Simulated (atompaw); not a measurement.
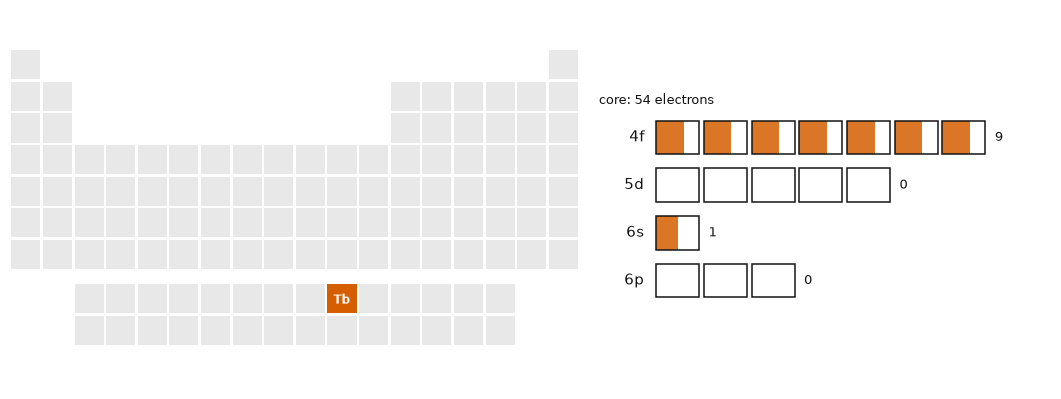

*Left, the place of terbium in the periodic table; right, the valence shells of the reference configuration: a box for each of the 2l + 1 orbitals, shaded by the share of the shell that is filled, with the electron count at the right.*

Pseudopotential generation, with input and output: Tb

System: terbium (Tb, Z = 65), core [Xe], reference valence 4f9 5d0 6s1 6p0 (an ion of charge +1), valence charge 11.
Method: PAW (atompaw) potential, PBE, scalar-relativistic, made with atompaw 4.2.0.5.

### Input
```
Tb 65
GGA-PBE scalarrelativistic loggrid 2001 logderivrange -3 5 201
6 6 5 4 0 0
6 0 1
6 1 0
5 2 0
4 3 9
0 0 0
c
c
c
c
c
v
c
c
c
c
v
c
c
v
v
3
3.00 2.40 2.70 1.60
y
4.6
n
y
0.6
n
y
2.45
n
y
-0.2
n
custom rrkj vanderbiltortho sinc
4 1 troulliermartins
3.00
3.00
3.00
3.00
2.60
2.60
1.10
1.10
```

The lines that ask for output files, and the closing END, are left off the end of the input.

Hardware: 1 CPU thread, shared host.

Run as:
```bash
atompaw < Tb.input > Tb.log
```

### The program's output
```
 Completed calculations for Tb (AE)

 Exchange-correlation type: GGA, Perdew-Burke-Ernzerhof

 Radial integration grid is logarithmic
 r0 =   1.0423744E-04 h =   6.7754336E-03   n =      2001 rmax =   8.0000000E+01

 Scalar relativistic calculation

 AEatom converged in  43 iterations
   nz     =  65.00
   delta  =       7.582764800352E-15

 All Electron Orbital energies:
  n  l      occupancy      energy
  1  0      2.0000000E+00 -3.8122750E+03
  2  0      2.0000000E+00 -6.3233752E+02
  3  0      2.0000000E+00 -1.4060924E+02
  4  0      2.0000000E+00 -2.8220758E+01
  5  0      2.0000000E+00 -3.9616529E+00
  6  0      1.0000000E+00 -6.4232264E-01
  2  1      6.0000000E+00 -5.6189536E+02
  3  1      6.0000000E+00 -1.1888936E+02
  4  1      6.0000000E+00 -2.1071980E+01
  5  1      6.0000000E+00 -2.2954030E+00
  6  1      0.0000000E+00 -3.9677474E-01
  3  2      1.0000000E+01 -9.0608619E+01
  4  2      1.0000000E+01 -1.1264337E+01
  5  2      0.0000000E+00 -5.1136419E-01
  4  3      9.0000000E+00 -6.8950376E-01

 Total energy
   Total                    :   -23417.42898638490806

 ---
 Completed calculations for Tb (SC)

 Exchange-correlation type: GGA, Perdew-Burke-Ernzerhof

 Radial integration grid is logarithmic
 r0 =   1.0423744E-04 h =   6.7754336E-03   n =      2001 rmax =   8.0000000E+01

 Scalar relativistic calculation

 SCatom converged in   4 iterations
   nz     =  65.00
   delta  =       7.687391145867E-18

 Valence Electron Orbital energies:
  n  l      occupancy      energy
   6  0      1.0000000E+00 -6.4232265E-01
   6  1      0.0000000E+00 -3.9677474E-01
   5  2      0.0000000E+00 -5.1136419E-01
   4  3      9.0000000E+00 -6.8950376E-01

 Total energy
   Total                    :   -23417.42898638719998
   Valence                  :     -576.48876816811207

 PAW parameters:
       lmax =            3
         rc =    3.0122384962349251
        irc =         1517
   rc_shape =    2.4086959723209618
    rc_vloc =    2.7027576118497079
    rc_core =    1.6040597992064856
   Vloc: Norm-conserving Troullier-Martins with l= 4;e=   1.0000E+00
   Projector type: RRKJ pseudization + Vanderbilt ortho.
   Sinc^2 compensation charge shape zeroed at   2.4087E+00

 Number of basis functions     8
 No.   n  nodes  l      Energy         Cp coeff         Occ
  1    6    5    0   -0.6423226E+00  0.3127321E+01  0.1000000E+01
  2  999    6    0    0.4600000E+01  0.3550009E+00  0.0000000E+00
  3    6    4    1   -0.3967747E+00  0.1650778E+03  0.0000000E+00
  4  999    5    1    0.6000000E+00  0.8554569E+01  0.0000000E+00
  5    5    2    2   -0.5113642E+00 -0.3186429E+01  0.0000000E+00
  6  999    3    2    0.2450000E+01 -0.2438083E+00  0.0000000E+00
  7    4    0    3   -0.6895038E+00  0.9132108E+03  0.9000000E+01
  8  999    1    3   -0.2000000E+00  0.2430257E+04  0.0000000E+00

 Eigenvalues of overlap operator (in the basis of projectors):
    1        1.27934478E-01
    2        1.10074660E+00
    3        1.84567967E+00
    4        1.85990274E+00
    5        5.91904282E+00
    6        9.06663464E+00
    7        2.30529075E+03
    8        3.08908904E+07

 Orbital leakage outside PAW augmentation regions
   orb  is_core?  %out_of_sphere
   1 0    T           0.00
   2 0    T           0.00
   3 0    T           0.00
   4 0    T           0.00
   5 0    T           0.28
   6 0    F          71.36
   2 1    T          -0.00
   3 1    T           0.00
   4 1    T           0.00
   5 1    T           1.89
   6 1    F          89.81
   3 2    T           0.00
   4 2    T           0.00
   5 2    F          36.09
   4 3    F           0.88

 Summary of PAW energies
   Total valence energy     :   -576.48876867111221
   Smooth energy            :     70.60174997412689
   One center               :   -647.09051864523906
   Smooth kinetic           :     98.84035359231245
   Vloc energy              :     -9.47911565740563
   Smooth exch-corr         :    -22.24596154943770
   One-center xc            :   -489.21024240838892
```

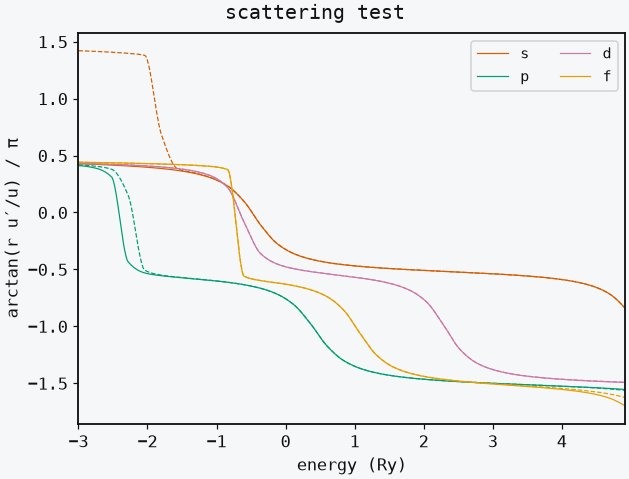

*Unwrapped phase arctan(r u′/u) in units of π against energy, all-electron (solid) and pseudo (dashed); the pseudo phase is matched to the all-electron one at the reference energy. Here u = r R(r). A near-vertical step is a level narrower than the spacing of the points behind the curves.*

- Range over which the phases agree within 0.05 rad: s: from about -1.6 Ry upwards; p: from about -2.0 Ry upwards; d: over the whole range drawn; f: up to about 4.3 Ry.
- First channel to depart above its reference energy: the f channel: its phase error passes 0.05 rad 5.0 Ry above its reference energy, while s stays within 0.05 rad to the top of the range.
- Ghost states: Going away from the reference energies, the phases part by more than π/2 in: s at about -1.9 Ry (below its reference energy, pseudo phase higher, at the flagged ghost); p at about -2.2 Ry (below its reference energy, pseudo phase higher, at the flagged ghost). Such a step is either a state that only one of the two atoms has or an ordinary level shifted in energy. The separate test gives: ghost states below the valence levels: p at -29.4 eV, s at -24.4 eV.

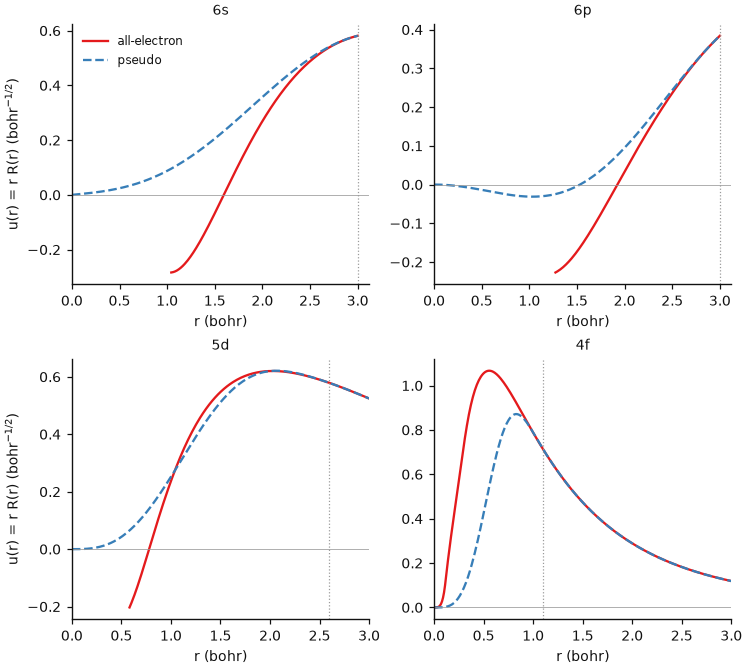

*Partial waves u(r) = r R(r), all-electron (solid) and pseudo (dashed). Dotted lines mark the matching radii. The innermost oscillations of some all-electron curves aren't drawn.*

Pseudo-waves: 6s has no node; 6p has a node at about 1.5 bohr; 5d has no node; 4f has no node. The node in 6p is a flaw: the lowest valence state of a channel should be nodeless.

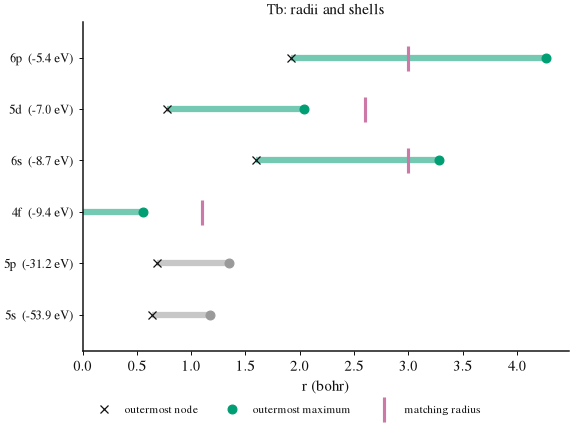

*Outer shells of the all-electron reference atom: each bar runs from the outermost node (or the nucleus) to the outermost maximum of u(r); the tick is the radius chosen for the pseudo-wave. Shells without a tick have no pseudo-wave of their own. Levels, nodes and maxima are from ld1.x, scalar-relativistic.*

- Radii against the shells: 4f: 1.10 bohr, outside the maximum; 6s: 3.00 bohr, between node and maximum; 5d: 2.60 bohr, outside the maximum; 6p: 3.00 bohr, between node and maximum.

### Results in brief

- outcome: generated, with a ghost state
- cutoffs needed: 160 Ry and 260 Ry (the cutoffs, on a coarse ladder, from which the occupation-weighted sum of valence levels, in a spherical-Bessel basis at the reference potential, stays within 10 and 1 mRy of its value at 400 Ry); ghost states and empty shells don't enter this sum
- ghost test: ghost states below the valence levels: p at -29.4 eV, s at -24.4 eV (spherical-Bessel basis up to 400 Ry, 20 bohr box)
- lowest eigenvalue of the overlap operator S in a Bessel basis (separate test): 0.18 (d channel)
- overlap eigenvalues printed by atompaw (projector basis): 0.128, 1.1, 1.85, 1.86, 5.92, 9.07, 2.31e+03, 3.09e+07
- share of each valence orbital outside the PAW sphere: 6s 71 %, 6p 90 %, 5d 36 %, 4f 1 %
- range over which the phases arctan(r u′/u) at the test radius agree within 0.05 rad (a looser test near the poles than one of phase shifts): s: from about -1.6 Ry upwards; p: from about -2.0 Ry upwards; d: over the whole range computed; f: up to about 4.3 Ry
- valence energy, all-electron and PAW: −576.4888 and −576.4888 Ry
- wall time: 19 s

### Notes

The potential has a bound ghost state, so it can't be used as it stands. The largest overlap eigenvalue is huge, which shows projectors of very large norm; these can arise where the partial waves of a channel are much alike inside the sphere.
